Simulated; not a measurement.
# Quasiparticle gap of SnS2 (1T monolayer)

How far does one-shot GW move the PBEsol gap of SnS2 (1T monolayer)?

Calculated with an electronic-structure code; PBEsol, then G0W0 on it, plane waves, PAW.

### 1. The structure

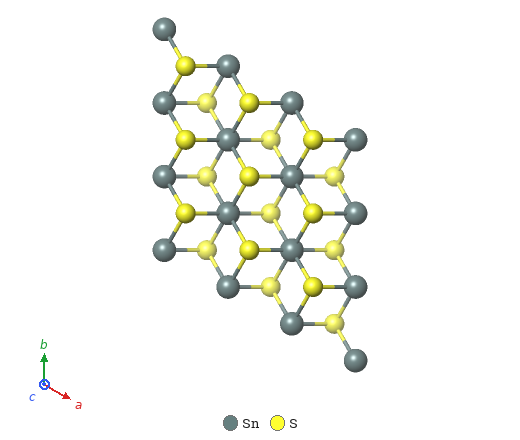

Start, viewed from above; tin teal, sulfur yellow. 3×3×1 cells are drawn. Some periodic images of atoms are drawn too.

The cell holds 3 atoms: 1 Sn and 2 S. Its edges and angles: a = 3.620 Å, b = 3.620 Å, c = 29.100 Å, α = 90.0°, β = 90.0°, γ = 120.0°. Vacuum lies along c.

The structure was relaxed with PBEsol-D3(BJ). The runs that relaxed it are not among those shown. The Coulomb interaction is cut off across the vacuum.

### 2. The PBEsol band structure

Levels along a band path, at the cheap level, show where the edges lie and whether the meshes to come will hold them.

This step: DFT, PBEsol, plane waves, PAW; PAW set soft_1.

Input file input.yaml:

```yaml
crystal:
  lattice:
    - [3.6201375168, 0.0, 0.0]
    - [-1.8100687584, 3.1351310548, 0.0]
    - [0.0, 0.0, 29.1]
  atoms:
    - { symbol: Sn, position: [0.0, 0.0, 0.5] }
    - { symbol: S, position: [0.3333333333, 0.6666666667, 0.5508457776] }
    - { symbol: S, position: [0.6666666667, 0.3333333333, 0.4491542224] }
  periodic: [true, true, false]
kpoints:
  mp_grid: { grid: [6, 6, 1] }
  band_path:
    path:
      - [0, 0, 0]
      - [0.5, 0, 0]
      - [0.3333333333333, 0.3333333333333, 0]
      - [0, 0, 0]
    npoints: 10
hamiltonian:
  xc: pbesol
  pseudopotentials: { kind: paw, paw: { folder: soft_1 }, xc_functional: pbe }
scf:
  occupations: { method: fermi_dirac, width: 0.02 }
  n_extra_bands: 5
output:
  eigenvalues: true
  write_density: true
  write_potential: true
  elf: true
  volumetric_format: npy
```

Command:

```
$ dft run input.yaml --threads 8 --pin off --max-ram 17510MiB --backend cpu --events-out ev --progress --plain --runs-dir out
```

Numbers of over 12 decimals in the logs are rounded to 6 here.

The program printed:

```text
scf.n_extra_bands = 5 over 13 filled bands (N_el = 26.0): the run solves 18 bands
Engine: dft, x86_64-unknown-linux-gnu
Pseudopotentials: kind: paw
Pseudopotential: Sn, paw, valence charge 14, recommended cutoff 420 eV (normal), soft_1/Sn.paw
Pseudopotential: S, paw, valence charge 6, recommended cutoff 420 eV (normal), soft_1/S.paw
Functional definition: PBEsol
  exchange = pbesol_x
  correlation = pbesol_c
Crystal: 3 atoms, lattice volume = 330.274 Å³
Basis set: ecut = 420 eV, 6337 PW (Γ)
Bands: 18, of which v1, the nominal top of the filled ones, is band 13 counted from 1 (12 counted from 0)
Symmetry: 12 space group operations
Space group: P-3m1 (ITA 164), of the structure as read, at distance tolerance 6.9e-5 Å
k-points: 7 of 36
Non-local potential: Sn, projectors of the file, l = 0: 2, l = 1: 2, l = 2: 2, l = 3: 1
Non-local potential: S, projectors of the file, l = 0: 2, l = 1: 2, l = 2: 1
PAW form: soft (Blöchl's): semilocal exchange-correlation on the pseudo side does not see the compensation charge
PAW frozen core: Sn, regenerated for the run's functional, and the local potential with it (the file was generated under x = pbe(κ = 0.804, μ = 0.219515), c = pbe(β = 0.066725))
PAW frozen core: S, regenerated for the run's functional, and the local potential with it (the file was generated under x = pbe(κ = 0.804, μ = 0.219515), c = pbe(β = 0.066725))
PAW one-centre angular grid: Sn, 590 points (default); XC on 64 Gauss nodes
PAW one-centre angular grid: S, 110 points (default); XC on 64 Gauss nodes
Initial density: superposition of atomic densities (neutral atoms: chi_scale 0, normalization atom)
Initial wavefunctions: pseudopotential atomic-orbital guess
Functional: x = pbesol(κ = 0.804, μ = 0.123457), c = pbesol(β = 0.046)
SCF iter   1: F=—  HF=-7721.338473 eV  |F-HF|=—  |Δ(HF+E_count)|=         —  Δρ=1.76e-2  dr2=1.54e0  ethr=3.10e-3  ⟨swp⟩=17.9  Hψ=1382  notcnv=0
preconditioner: auto → none  [insulator: Δε(μ)=1.998 eV  Ē_g=16.061 eV  σ=0.020 eV  W_gap=1.00  n_scr=16 (ndim 8)  ℏωp=10.4 eV  f_vac=0.760  D(μ)=0.00/eV (n_scr^D=0)  ε∞_Penn≈1.4]
SCF iter   2: F=—  HF=-7720.943517 eV  |F-HF|=—  |Δ(HF+E_count)|=   3.95e-1  Δρ=8.18e-3  dr2=3.38e-1  ethr=3.10e-3  ⟨swp⟩=4.9  Hψ=404  notcnv=0  defer=7
SCF iter   3: F=—  HF=-7720.875679 eV  |F-HF|=—  |Δ(HF+E_count)|=   6.78e-2  Δρ=4.14e-3  dr2=6.45e-2  ethr=1.30e-3  ⟨swp⟩=4.4  Hψ=290  notcnv=0  defer=7
SCF iter   4: F=—  HF=-7720.865372 eV  |F-HF|=—  |Δ(HF+E_count)|=   1.03e-2  Δρ=1.81e-3  dr2=7.29e-3  ethr=2.48e-4  ⟨swp⟩=3.4  Hψ=259  notcnv=0  defer=7
SCF iter   5: F=—  HF=-7720.864519 eV  |F-HF|=—  |Δ(HF+E_count)|=   8.53e-4  Δρ=3.59e-4  dr2=3.13e-4  ethr=2.80e-5  ⟨swp⟩=3.4  Hψ=233  notcnv=0  defer=7
SCF iter   6: F=—  HF=-7720.864554 eV  |F-HF|=—  |Δ(HF+E_count)|=   3.47e-5  Δρ=5.01e-5  dr2=5.77e-6  ethr=1.20e-6  ⟨swp⟩=3.4  Hψ=273  notcnv=0  defer=7
SCF iter   7: F=—  HF=-7720.864537 eV  |F-HF|=—  |Δ(HF+E_count)|=   1.70e-5  Δρ=2.63e-5  dr2=2.97e-6  ethr=2.22e-8  ⟨swp⟩=3.1  Hψ=276  notcnv=0  defer=7
SCF iter   8: F=—  HF=-7720.864535 eV  |F-HF|=—  |Δ(HF+E_count)|=   1.32e-6  Δρ=9.06e-6  dr2=3.48e-7  ethr=1.14e-8  ⟨swp⟩=2.3  Hψ=207  notcnv=0  defer=7
SCF iter   9: F=-7720.864535 eV  HF=-7720.864535 eV  |F-HF|=1.63e-8  |Δ(HF+E_count)|=   1.79e-7  Δρ=1.92e-6  dr2=1.61e-8  ethr=3.85e-10  ⟨swp⟩=16.1  Hψ=646  notcnv=0
SCF 1 converged in 9 iterations: F = -7720.864535 eV  dr2 = 1.61e-8
  greatest PAW one-centre occupation: 0.994 electrons in one spin orbital (limit 2), on the Sn atom at site 0 (counted from 0), in its partial waves of l = 2
NSCF: frozen V_eff on 31 k-points
WARN: The output density's exchange-correlation potential varies sharply where the density is thin. Do not read a vacuum level from v_tot or v_xc, or from such a field of the output density. On a cell that repeats whose density bears no net charge and no dipole along the vacuum's axis use v_es (v_loc + v_h of the components); under efield.dipole_correction with no amplitude use v_es + v_field, which holds any externa [...]
SCF converged after 9 iterations
Free energy (F): -7720.864535 eV
Harris-Foulkes:  -7720.864535 eV  (|F-HF|=1.63e-8)
Internal energy: -7720.864535 eV  (E = F + TS)
E sigma→0 (E₀):  -7720.864535 eV
Fermi energy:    -5.936681 eV
--- Per-component energies (eV) ---
  E_band       = -458.901294
  E_kinetic    = 379.859030
  E_local      = -33468.710808  (includes V_loc(G=0)·N_el)
  E_nonlocal   = 216.845280
  E_hartree    = 16502.056762
  E_xc         = -299.795607
  E_vxc        = -244.504798  (∫ρ·V_xc dr)
  E_paw        = -5483.048911  (= ΣΔE_a)
  E_vpaw       = -346.513299  (= ΣTr[D̂ρ^β])
  E_aug_tail   = 0.000294  (compensation charges beyond the density's cutoff)
  E_ewald      = 14431.520687
  E_core_change = 0.408738  (= ΣΔE_core)
  E_smearing   = -0.000000  (= −TS)
  E_closure    = -0.000000  (closes the sum)
  Σ components = -7720.864535   (vs F -7720.864535, Δ=0.00e0)
--- Band table (eV; the first three rows and the last of 7) ---
  k-point 0: bands = [... 9 lower, -7.1864, -7.1864, -6.7829, -6.7829, -4.1605, -2.9112, -1.2524, -1.2524, ... 1 higher]
  k-point 1: bands = [... 9 lower, -7.8648, -7.8482, -7.5471, -6.7069, -3.6555, -2.0310, -1.0436 (-1.0436°), -0.6431, ... 1 higher]
  k-point 2: bands = [... 9 lower, -8.8804, -8.6910, -7.3170, -6.8840, -4.6395, -1.8211, -0.6283, -0.0755, ... 1 higher]
  k-point 6: bands = [... 9 lower, -10.4410, -10.0361, -7.4506, -7.4506, -4.0335, -0.6595, -0.6595, 0.9099, ... 1 higher]
  ° read free of the cell's end (the report's vacuum.weakly_bound_levels)
```

The job ended after 1.2 s (8 threads of AMD EPYC 7B13 (Zen 3), shared host; peak memory 0.62 GiB).

The column dr2 measures how far the density is from self-consistency, as an energy; F and HF (Harris–Foulkes) agree once it is small.

This step gave:

- filled bands: 13
- gap: 1.520 eV
- valence top at: k = (0.150, 0.000, 0.000)
- conduction bottom at: M
- least direct gap: 1.812 eV
- cell height: 29.10 Å
- thickness between outer atoms: 2.959 Å
- ionisation potential (top face): 6.700 eV
- electron affinity (top face): 5.180 eV

The gap is indirect, with the least direct gap 0.29 eV higher.

The electronic bands at the labelled points (eV, zero at the top of the highest nominally filled band):

```
point  band 10  band 11  band 12  band 13  band 14  band 15  band 16  band 17
    Γ    -0.49    -0.49    -0.08    -0.08     2.54     3.79     5.45     5.45
    M    -2.32    -2.18    -0.60    -0.29     1.52     4.67     6.11     6.23
    K    -3.74    -3.34    -0.75    -0.75     2.67     6.04     6.04     7.61
    Γ    -0.49    -0.49    -0.08    -0.08     2.54     3.79     5.45     5.45
```

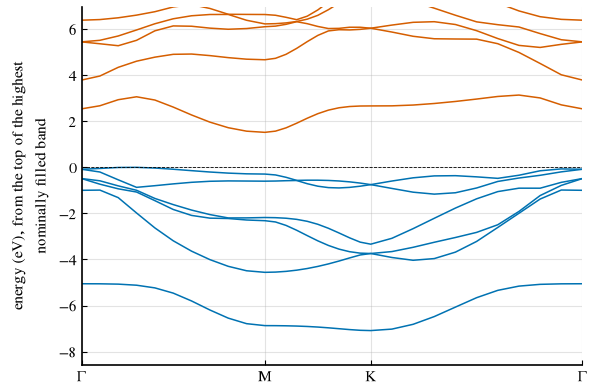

Electronic bands along the path; lines of filled and empty bands in two colours.

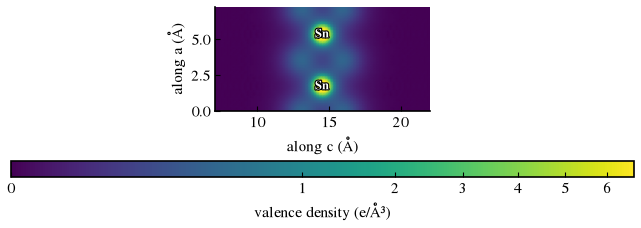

Valence density in the ca plane at fractional y = 0.000, with atoms of Sn within 0.2 Å of it. It is the smooth field of the valence electrons, not physical close to the nuclei. The map starts off the cell's origin, so that atoms lie inside it. The colour scale is stretched toward low values. The far vacuum is left out of the map.

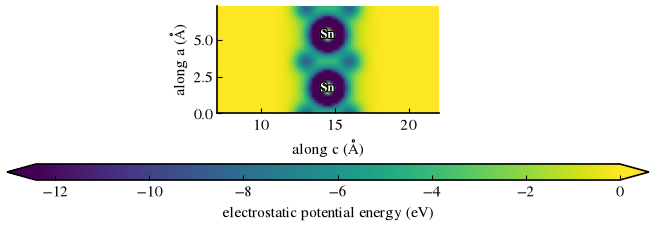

Electrostatic potential energy in the ca plane at fractional y = 0.000, with atoms of Sn within 0.2 Å of it. With pseudopotentials it is smooth inside the atoms' cores, unlike the true potential. The map starts off the cell's origin, so that atoms lie inside it. The far vacuum is left out of the map.

### 3. The quasiparticle correction

Now the one-shot GW correction: screening in the RPA, then the self-energy of the levels asked for. This step takes PAW set soft_1 files.

This step: G0W0 on PBEsol, plane waves, PAW; PAW set soft_1.

input.yaml, the sections that differ from step 2:

```yaml
kpoints:
  mp_grid: { grid: [6, 6, 1] }
scf:
  occupations: { method: fixed }
  convergence: { dr2_threshold: 1.0e-10 }
gw:
  n_empty_bands: 487
  ecut_chi: 75.0
  qp_bands: [v2, c2]
  qp_kpoints: band_edges
  screening: { model: contour_deformation }
# crystal, hamiltonian: as in step 2
# output: removed
```

The program printed:

```text
[...]
Crystal: 3 atoms, lattice volume = 330.274 Å³
Basis set: ecut = 420 eV, 6337 PW (Γ)
Bands: 17, of which v1, the nominal top of the filled ones, is band 13 counted from 1 (12 counted from 0)
Symmetry: 12 space group operations
[...]
k-points: 7 of 36
[...]
SCF iter   1: F=—  HF=-7721.341964 eV  |F-HF|=—  |Δ(HF+E_count)|=         —  Δρ=1.74e-2  dr2=1.49e0  ethr=3.10e-3  ⟨swp⟩=8.7  Hψ=795  notcnv=0  defer=12
[...]
SCF iter  11: F=-7720.864535 eV  HF=-7720.864535 eV  |F-HF|=1.09e-11  |Δ(HF+E_count)|=  1.64e-11  Δρ=3.84e-8  dr2=4.52e-12  ethr=1.00e-12  ⟨swp⟩=15.9  Hψ=839  notcnv=0
SCF 1 converged in 11 iterations: F = -7720.864535 eV  dr2 = 4.52e-12
[...]
NSCF: frozen V_eff on 7 k-points
G₀W₀ screening: q 1/7
[... further progress lines ...]
SCF converged after 11 iterations
Free energy (F): -7720.864535 eV
[...]
Internal energy: -7720.864535 eV  (E = F + TS)
E sigma→0 (E₀):  -7720.864535 eV
Fermi energy:    -6.706949 eV
[...]
--- Band table (eV; the first three rows and the last of 7) ---
  k-point 0: bands = [... 9 lower, -7.1865, -7.1865, -6.7830, -6.7830, -4.1606, -2.9112, -1.2525, -1.2525]
  k-point 1: bands = [... 9 lower, -7.8648, -7.8483, -7.5471, -6.7069, -3.6556, -2.0311, -1.0436, -0.6432]
  k-point 2: bands = [... 9 lower, -8.8805, -8.6911, -7.3170, -6.8840, -4.6396, -1.8212, -0.6284, -0.0756]
  k-point 6: bands = [... 9 lower, -10.4411, -10.0361, -7.4506, -7.4506, -4.0336, -0.6596, -0.6596, 0.9099]
--- G₀W₀: contour deformation, 6 samples at zero and on the imaginary axis and 2 off it, 36 q-points, 487 empty bands' worth ---
  eigenvalues of the whole cell's RPA ε∞ on this k-mesh (on a slab, of 1 + 4πα/V) = 1.1575, 2.5219, 2.5219; static W/v taken at q = 0 is 0.584767
  bands read: the sum over 500 bands ends inside a degenerate multiplet in 1 slot, whose members it reads at an even weight; the widest, k=0: bands 500 to 501 (counted from 1) at 1/2 each
  gw.qp_kpoints: band_edges: 7 of 7 stored k-points solved, in 1 pass; an edge of the gap read off the rows below is read off those points alone
    ik  band        ε_KS         Σx   Σc(E_QP)       V_xc       Z   E_QP_lin       E_QP  E_QP is
     0    12     -6.7830   -18.3609     1.7719   -16.0307  0.7339    -7.3488    -7.3413  root
     0    13     -6.7830   -18.3609     1.7719   -16.0307  0.7339    -7.3488    -7.3413  root
     0    14     -4.1606   -11.2309    -3.1606   -15.2106  0.7756    -3.3299    -3.3414  root
     0    15     -2.9112    -8.0494    -3.7794   -12.6284  0.7850    -2.0993    -2.1117  root
     1    12     -7.5471   -17.4327     2.3930   -14.3056  0.7210    -8.2992    -8.2812  root
     1    13     -6.7069   -18.2841     1.7812   -15.9355  0.7345    -7.2817    -7.2743  root
     1    14     -3.6556   -11.6334    -3.3862   -15.9118  0.7560    -2.7432    -2.7634  root
     1    15     -2.0311    -7.9494    -3.8364   -12.5725  0.7771    -1.2320    -1.2443  root
     2    12     -7.3170   -17.8367     2.2927   -14.8331  0.7239    -8.0434    -8.0278  root
     2    13     -6.8840   -18.2194     1.8625   -15.7665  0.7318    -7.4830    -7.4744  root
     2    14     -4.6396   -10.5731    -3.1613   -14.5654  0.7665    -3.7958    -3.8087  root
     2    15     -1.8212    -7.8241    -3.8813   -12.5003  0.7773    -1.0138    -1.0263  root
     3    12     -7.3005   -17.8844     2.2445   -14.9390  0.7238    -8.0166    -8.0013  root
     3    13     -6.9922   -18.2112     1.9097   -15.7011  0.7301    -7.6020    -7.5925  root
     3    14     -5.1805   -10.5197    -2.9718   -14.2846  0.7693    -4.3771    -4.3875  root
     3    15     -2.0286    -7.5883    -3.8552   -12.2283  0.7728    -1.2351    -1.2438  root
     4    12     -7.5962   -17.4279     2.0263   -14.7828  0.7219    -8.2290    -8.2149  root
     4    13     -7.1129   -17.8583     2.1445   -15.0325  0.7286    -7.8070    -7.7942  root
     4    14     -3.7353   -11.7044    -3.3786   -15.9862  0.7497    -2.8113    -2.8322  root
     4    15     -1.1337    -7.7067    -4.0719   -12.6199  0.7854    -0.2818    -0.2924  root
     5    12     -7.6541   -17.4895     2.1710   -14.6679  0.7183    -8.3209    -8.3046  root
     5    13     -7.1370   -17.9810     2.1607   -15.1418  0.7264    -7.8285    -7.8155  root
     5    14     -4.2532   -11.2306    -3.1759   -15.2655  0.7564    -3.3786    -3.3942  root
     5    15     -1.0288    -7.7327    -4.0036   -12.5660  0.7765    -0.1859    -0.1992  root
     6    12     -7.4506   -17.7430     2.2448   -14.8187  0.7206    -8.1455    -8.1301  root
     6    13     -7.4506   -17.7430     2.2448   -14.8187  0.7206    -8.1455    -8.1301  root
     6    14     -4.0336   -11.0392    -3.3071   -15.2264  0.7529    -3.1352    -3.1535  root
     6    15     -0.6596    -7.8214    -4.1077   -12.7814  0.7731     0.2182     0.1928  root
```

Run time: 62 s. Hardware: 8 threads; peak memory 4.6 GiB.

This step gave:

```yaml
bands_summed: 500
plane_waves_in_the_screening_matrix: 515
q_points_in_the_mesh: 36
g0w0_gap_on_the_mesh: 2.887 eV
k_of_the_valence_top: 0, 0.1667, 0
k_of_the_conduction_bottom: 0, -0.5, 0
starting_gap_on_the_mesh: 1.526 eV
z_at_the_valence_top: 0.7345
z_at_the_conduction_bottom: 0.7693
least_direct_g0w0_gap_on_the_computed_points: 3.205 eV
```

The gap on the mesh goes from 1.53 eV to 2.89 eV, a correction of +1.36 eV. Between the two edge states, bare exchange in place of the xc potential would open the gap by 6.11 eV, and correlation takes back 4.75 eV.

(Continued in part 2 of 2.)

[Paths, hosts, dates, memory and timing lines, banners, echoed tables and standing remarks are left out of the program output.]

[Logs are printed without paths, hosts, clocks, repeated set-up lines and the standing remarks that a program may print on its own settings, such as how far it seeks lower states.]

[Runs of the session that timed out or met a known fault of the program may be left out.]

[Cells called generated may have been cut or substituted from an entry of the Crystallography Open Database or the Materials Project.]

[Hosts, paths, dates, database ids (printed as entryN), source tags and the programs' standing remarks are cut or masked in the printed files.]
